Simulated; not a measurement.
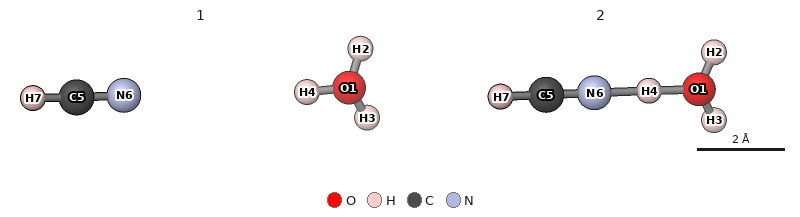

Two geometries of CH4NO (charge +1) (coarse preliminary run), drawn at one scale. One is the start of a relaxation, the other its converged end. Style: ball-and-stick. Shown at a tilt.

All numbers below come from an electronic-structure code, RKS PBE-D4/def2-SVP. (force threshold 0.03 eV/Å; at most 250 steps)

**Which geometry has the lower energy?**

Structure 2 is the relaxed one. After 14 geometry steps the energy has fallen by 1.602 eV. The largest force component goes from 3.6 to 0.003 eV/Å. The largest moves after the best rigid fit, 1.70 Å, are those of C5 and N6. By element the largest moves are N 1.70 Å, C 1.68 Å, H 1.64 Å, O 1.21 Å. Among the contacts that change: H4–N6 4.425 → 1.304 Å, O1–H4 0.985 → 1.178 Å, C5–H7 1.057 → 1.095 Å, C5–N6 1.139 → 1.157 Å. New bonds form, among them: H4–N6 (4.42 → 1.30 Å). Bond angles that change, for instance: H2–O1–H3 112.0° → 108.5°, H2–O1–H4 112.0° → 115.5°, N6–C5–H7 177.9° → 180.0°. Cost: 8.5 s on 2 threads of Intel Xeon Platinum 8375C @ 2.90GHz, on a shared host.

Limits of the set-up: the start holds two separate molecules, 4.4 Å apart at their closest, whose relative position is a soft coordinate.
